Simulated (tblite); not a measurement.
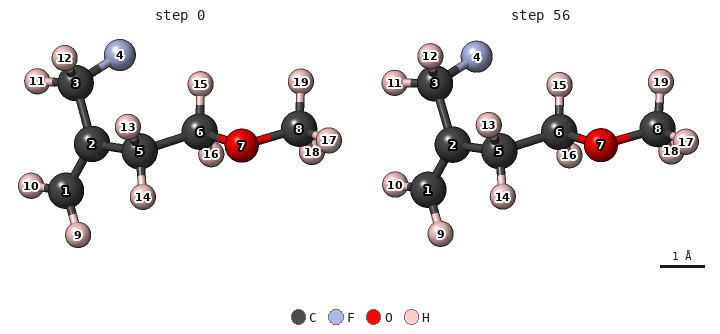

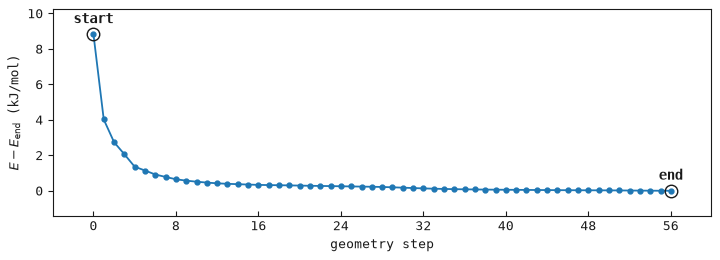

First and last geometry of a relaxation of C₆H₁₁FO, with the history of the run. Style: ball-and-stick. Shown at a tilt.

Theory: tblite, GFN2-xTB geometry optimisation, gas phase. 

Question: Read the history and describe the run.

Answer: It converged. Over 56 geometry steps the energy falls by 8.83 kJ/mol. The largest moves after the best rigid fit, 0.14 Å, are those of F4 and H12. By element the largest moves are H 0.14 Å, F 0.14 Å, C 0.06 Å, O 0.02 Å. Some distances before and after: C2–C5 1.525 → 1.501 Å, C6–O7 1.434 → 1.411 Å, O7–C8 1.424 → 1.403 Å, C1–C2 1.345 → 1.324 Å. Among the angles between lasting bonds that change: H11–C3–H12 107.0° → 110.2°, H13–C5–H14 105.3° → 108.2°, C1–C2–C3 123.3° → 120.7°. The run took 0.57 s on 1 thread of Arm Neoverse N1, with other jobs on the host.
